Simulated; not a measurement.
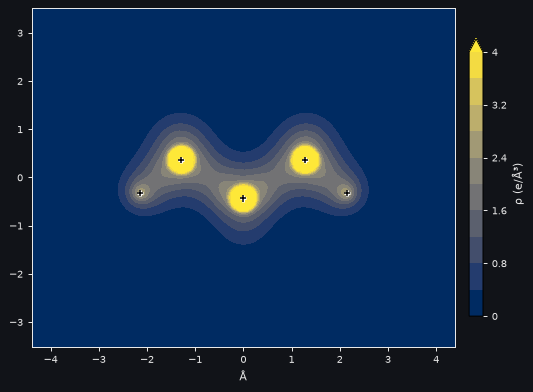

The total electron density on a plane through atoms (crosses mark nuclei in the plane).

Theory: isolated molecule in a Gaussian basis; Kohn-Sham density functional theory, functional PBE0.

Candidates:
A. C₃H₆F₂ (SMILES CC(C)(F)F)
B. CBCl₂ (SMILES Cl[B+][C]Cl) (charge +1)
C. BGaH₂O (SMILES B[O][Ga])

### Which candidate gave the map?

Candidate A: C₃H₆F₂ on the plane of atoms C1, C2 and C3, which holds C and H. C–C (1.52 Å): the density is about 1.8 e/Å³ at the midpoint. C–H (1.11 Å): the density is about 1.9 e/Å³ at the midpoint.

Timing: 3 timed runs behind this (inputs of 4 to 11 atoms) took 2.8 to 4.2 s of wall time each, on 1 to 2 threads of Intel Xeon 6975P-C (Granite Rapids). The hosts were shared, so the times are rough. The program was a development build.
